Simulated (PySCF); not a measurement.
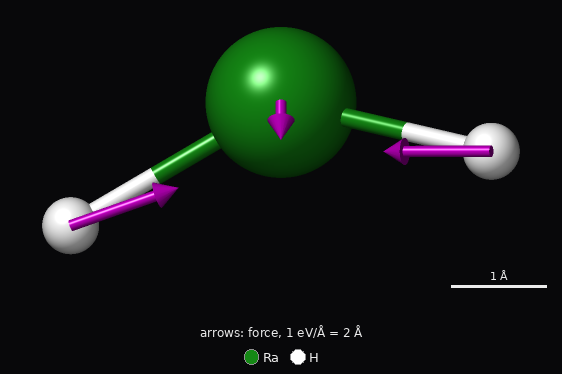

Starting geometry of RaH2 with the computed forces as purple arrows. Style: ball-and-stick. Shown at a tilt.

Theory: PySCF, RKS PBE0, Ra CRENBL with ECP78, H def2-SVP; non-relativistic Hamiltonian with scalar-relativistic core potentials; density fitting.

Input file:
```
mol = gto.M(atom='''
Ra     0.00000     0.00000    -0.00928
H      2.34580    -0.00000     1.04052
H     -2.34580     0.00000     1.04052''',
    basis={'Ra': 'CRENBL', 'H': 'def2-SVP'},
    ecp={'Ra': 'CRENBL'},
    charge=0, spin=0)
mf = dft.RKS(mol, xc='PBE0')
mf.grids.atom_grid = (50, 194)  # f atoms: at least (60, 302), unpruned
mf = mf.density_fit()  # Ra AutoAux, H def2-universal-JKFIT
mf.conv_tol = 1e-08; mf.max_cycle = 55
mf.kernel(dm0)
# quasi-Newton relaxation in Cartesian coordinates to a largest gradient under 0.00045 Eh/bohr, steps kept in the point group
```

Run as
```bash
OMP_NUM_THREADS=2 python run.py
```

Is this structure relaxed? If not, where do the atoms go?

It isn't relaxed: the largest force vector, on H atoms, is 0.61 eV/Å. The final displacements follow the starting forces only in part (cosine between the two patterns 0.74). Over 4 geometry steps the energy falls by 0.225 eV. Largest force component: 0.6 eV/Å at the start, 0.00049 eV/Å at the end. The largest moves after the best rigid fit, 0.44 Å, are those of H2 and H3. Largest moves by element: H 0.44 Å, Ra 0.22 Å. Near-neighbour distances that change, for instance: Ra1–H2 2.570 → 2.365 Å. Among the angles between lasting bonds that change: H2–Ra1–H3 131.8° → 108.2°. Cost: 1.9 s on 2 threads of Arm Neoverse V1 (shared host), peak memory 0.35 GiB.
